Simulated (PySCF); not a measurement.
C$_{4}$H$_{8}$GeOSi (SMILES [GeH3][O]C1=CC=C[SiH2]1)

| atom | x (Å) | y (Å) | z (Å) |
| --- | --- | --- | --- |
| Ge | 2.3943 | -1.1500 | 0.6237 |
| O | 1.2327 | 0.1957 | 0.3324 |
| C | -0.0519 | -0.0055 | -0.0020 |
| C | -0.9095 | 1.0169 | -0.2472 |
| C | -2.2824 | 0.6351 | -0.5998 |
| C | -2.6087 | -0.6785 | -0.6573 |
| Si | -1.0626 | -1.6136 | -0.2343 |
| H | 2.5045 | -1.9753 | -0.6698 |
| H | 3.6959 | -0.4286 | 0.9777 |
| H | 1.8527 | -2.0054 | 1.7821 |
| H | -0.6012 | 2.0645 | -0.1876 |
| H | -3.0100 | 1.4284 | -0.8088 |
| H | -3.6091 | -1.0282 | -0.9148 |
| H | -0.5050 | -2.4772 | -1.3218 |
| H | -1.1159 | -2.4344 | 1.0156 |

Geometry: PBE0-D3(BJ)/def2-SVP.

Theory: CAM-B3LYP/def2-SVPD, SCF density, gas phase (PySCF).

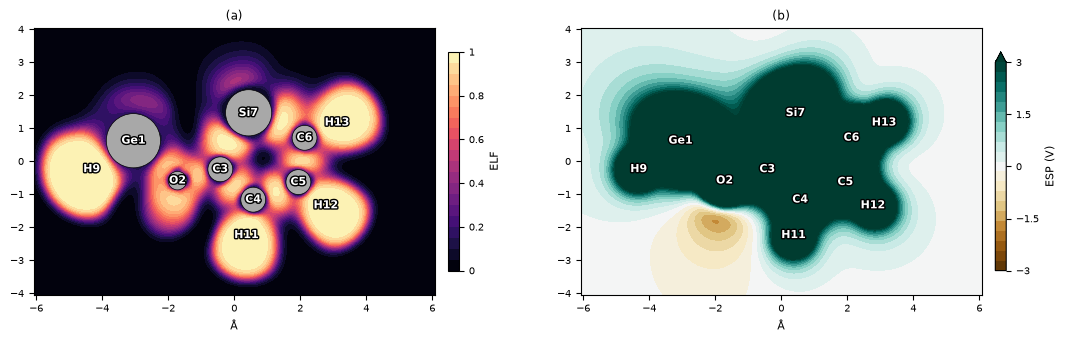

Figure 1. (a) electron localisation function; (b) electrostatic potential on the plane of atoms C3, C4 and H11. Grey discs cover the atomic cores in the ELF map.

> Describe what can be read from this map.

- Atoms in the plane: Ge, O, C, Si and H.
- C–O (1.34 Å): the ELF peaks at about 0.90 between the atoms: a shared but strongly polarised pair.
- C–C (1.35 Å): the ELF peaks at about 0.95 between the atoms (a covalent bond).
- Ge–O (1.80 Å): the ELF peaks at about 0.85 in the valence shell of O, 0.6 Å from its nucleus, and is about 0.35 at the midpoint.
- C–Si (1.86 Å): the ELF peaks at about 0.95 between the atoms, as expected for localised, covalent bonding.
- C–H (1.09 Å): the ELF climbs to about 1 towards the hydrogen, as it does in any bond to H (an ordinary covalent bond to hydrogen).
- The ELF also peaks beside O2, away from the bonds: lone-pair regions.
- In this plane, outside the dense part of the molecule, the potential is most negative (−1.6 V) near O2.

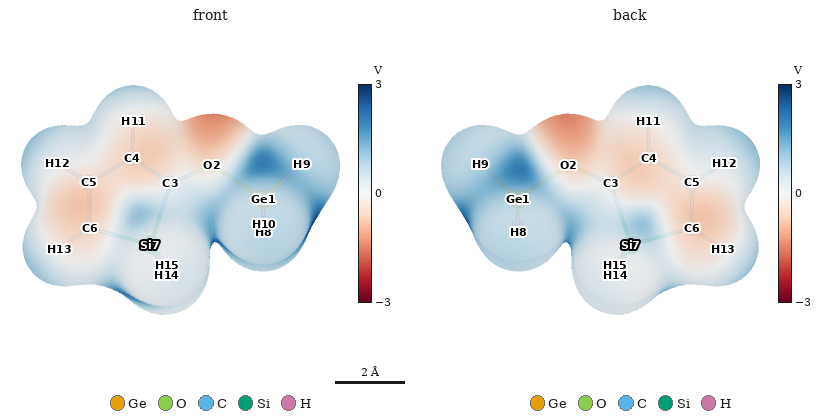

Figure 2. The electrostatic potential painted on the density surface at 0.004 e/bohr³, seen from the front and from behind; red is negative and blue positive.

> Where is the surface potential most negative and most positive?

The most negative region (about −1.4 V) lies over O2, the most positive (about +2.7 V) over Ge1. O2 is a likely acceptor of a hydrogen bond.

Time and hardware: the TDDFT CAM-B3LYP/def2-SVPD run behind this (15 atoms in its input) needed 3.2 min of wall time on one thread of Arm Neoverse V1, with a peak memory of 1.1 GiB. The host was shared, so the time is rough.
